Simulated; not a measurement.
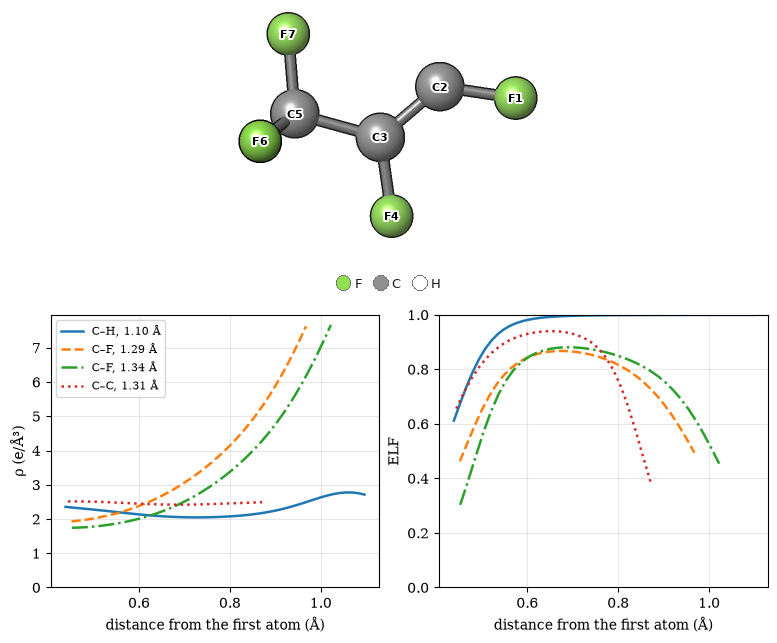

The picture shows: C$_{3}$HF$_{4}$ (SMILES F[C]=C(F)C(F)F) (doublet). Electron density and ELF along straight lines between neighbouring atoms. The curves leave out the atomic cores. The structure is drawn too.

Geometry: PBE0-D4/def2-TZVP; ⟨S²⟩ = 0.95, above the pure value of 0.75.

The calculation used an electronic-structure code, isolated molecule in a Gaussian basis; Hartree-Fock.

```xyz
8

F     2.2015   -1.3785    0.9162
C     1.4003   -0.4448    0.5287
C     0.1672   -0.5016    0.0771
F    -0.4964   -1.6587   -0.0544
C    -0.6233    0.6903   -0.3486
F    -1.6887    0.8560    0.4729
F     0.1392    1.7984   -0.2785
H    -1.0075    0.5817   -1.3692
```

Compare the contacts.

Answer. C–H (1.10 Å): the density is about 2.2 e/Å³ at the midpoint; the ELF climbs to about 1 towards the hydrogen, as it does in any bond to H; an ordinary covalent bond to hydrogen.
C–F (1.29 Å): the density is about 2.6 e/Å³ at the midpoint; the ELF peaks at about 0.85 between the atoms (a polar covalent bond).
C–F (1.34 Å): ρ is about 2.3 e/Å³ halfway; the ELF peaks at about 0.90 between the atoms: a polar covalent bond.
C–C (1.31 Å): ρ is about 2.4 e/Å³ halfway; the ELF peaks at about 0.95 between the atoms; a multiple bond.

The run behind this (8 atoms in its input) took 9.6 s of wall time on one thread of Arm Neoverse V1. Launch command: `dft run input.yaml --threads 1 --pin off --max-ram 2610MiB --events-out events.jsonl --progress --plain --runs-dir runs`. The host was shared with other jobs. The program was a development build.
